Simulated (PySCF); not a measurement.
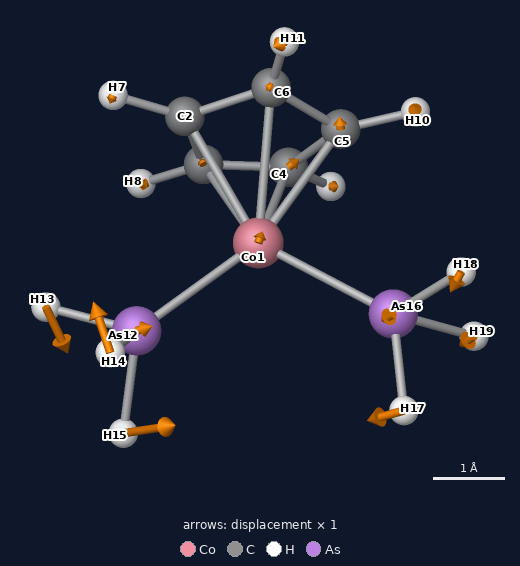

This is a relaxation of C$_{5}$H$_{11}$As$_{2}$Co. The starting structure is drawn; orange arrows show the displacements, at their true length. The two geometries are superimposed by the best rigid fit.

The picture is a ball-and-stick view, seen from a free direction.

The start comes from GFN2-xTB. Its atoms were then displaced at random by about 0.03 Å.

These are results of PBE0-D3(BJ)/def2-SVP geometry optimisation, gas phase in PySCF, not measurements. 

Which element moves most?

Answer. Hydrogen: up to 1.24 Å, against 0.31 Å for arsenic.

Describe the change and its energy.

Answer. The atom that moves furthest after the best rigid fit is an H atom (1.24 Å). By element the largest moves are H 1.24 Å, As 0.31 Å, C 0.20 Å, Co 0.18 Å. Some distances before and after: As–As 3.659 → 3.265 Å, C–C 1.228 → 1.408 Å, As–H 1.376 → 1.525 Å, C–Co 2.227 → 2.095 Å. Among the angles between lasting bonds that change: C–C–H 116.5° → 125.9°, Co–C–H 134.3° → 126.2°, C–C–H 118.4° → 125.7°. Among other motions, torsion angles change about As–Co by about 45°. After 40 geometry steps the energy has fallen by 175.1 kJ/mol. The run took 8.5 min on 2 threads of AMD EPYC 9R45 96-Core Processor, on a shared host.
